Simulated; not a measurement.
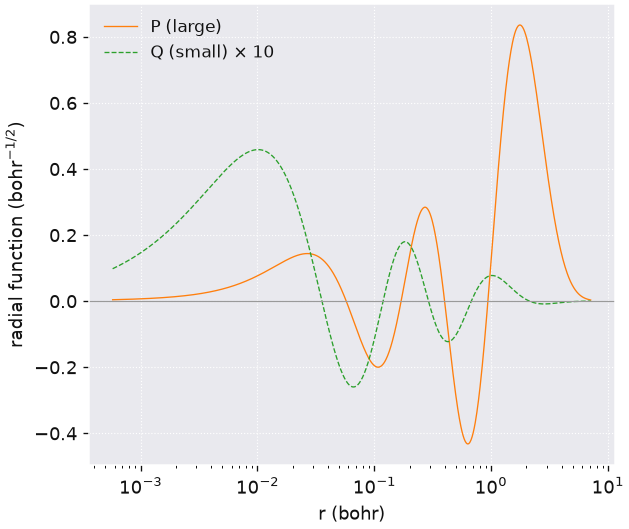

Fr²⁺ (Z = 87, 85 electrons); electrons: [Xe] 4f14 5d10 6s2 6p5 (6p1/2: 2, 6p3/2: 3). The calculation used the in-house radial solver at this level: Dirac Kohn-Sham, PBE, spin-unpolarised, spherical densities, finite nucleus.

The plot shows the large and small radial components of the 6p1/2 spinor.

### Read the plot.

The spinor has κ = 1: the large component has l = 1 and 4 radial nodes (r = 0.0574, 0.169, 0.399 and 0.936 bohr), the small one has l = 0. The small component carries 0.015 % of the norm; ⟨r⟩ = 1.99 bohr and the eigenvalue is −30.3 eV.

Timing: the run behind this took 0.18 s of wall time on one thread (processor not recorded).
